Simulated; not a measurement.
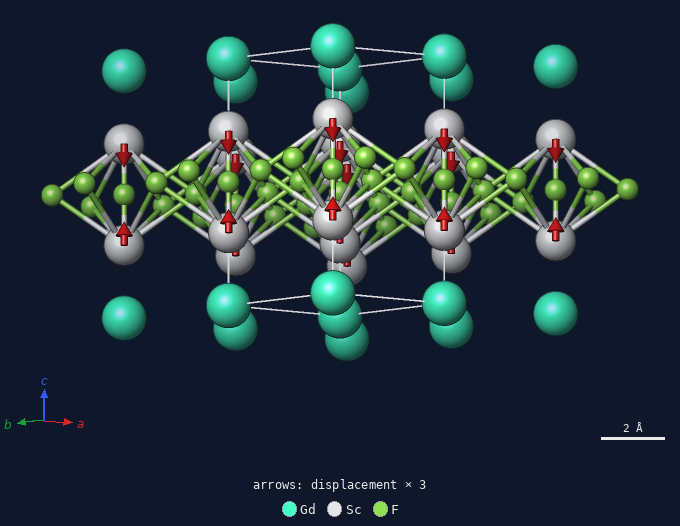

This is a relaxation of solid GdSc2F3 (a generated structure, set up in P6/mmm) (coarse preliminary run). The starting structure is drawn; red arrows show the displacements (the part carried along by the change of the cell is left out), magnified 3 times.

Style: ball-and-stick. Shown: the cell of the calculation, repeated 2 × 2 × 1 with one cell outlined, from a free direction.

The calculation used DFT PBE, scalar-relativistic, plane waves, PAW. (plane-wave cutoff 420 eV; k-point mesh 6 × 6 × 2; occupations gaussian; smearing width 0.1 eV; collinear spin; cell and atoms relaxed; force threshold 0.04 eV/Å; at most 70 steps)

### Atoms of which element are displaced furthest, and by how much?

Scandium: up to 0.26 Å, against 0.00 Å for fluorine.

### Describe the change and its energy.

Over 7 accepted moves (9 points after the start) the energy falls by 2.740 eV per cell of the calculation. Largest force component: 2.5 eV/Å at the start, 0.015 eV/Å at the end. Pressure: 15.26 GPa at the start and 0.13 GPa at the end. At 2 points the geometry stayed and the basis and grid were re-selected for the new cell (energy shift of 0.262 eV per cell of the calculation at most each time). The largest moves relative to the cell, 0.26 Å, are those of Sc atoms. F and Gd stay in place. The volume changes by +26.9 %, with a = b 4.012 → 4.075 Å (+1.6 %), c 8.082 → 9.944 Å (+23.0 %). Some distances before and after: Gd–Sc 2.383 → 3.192 Å, Sc–Sc 3.317 → 3.561 Å, F–Sc 1.658 → 1.780 Å, F–Sc 2.849 → 2.951 Å. The space group stays P6/mmm (No. 191).

Limits of the set-up: the k-point mesh is coarse for a cell with partly filled bands.

Time and hardware: the PBE cell relaxation behind this (6 atoms in its input) took 2.4 min on one thread of Intel Xeon Platinum 8259CL (Skylake/Cascade Lake), with a peak memory of 0.58 GiB. Command: `dft run input.yaml --threads 1 --pin off --max-ram 2560MiB --backend cpu --events-out ev --progress --plain --runs-dir out`. The host was shared, so the time is rough. The program was a development build.
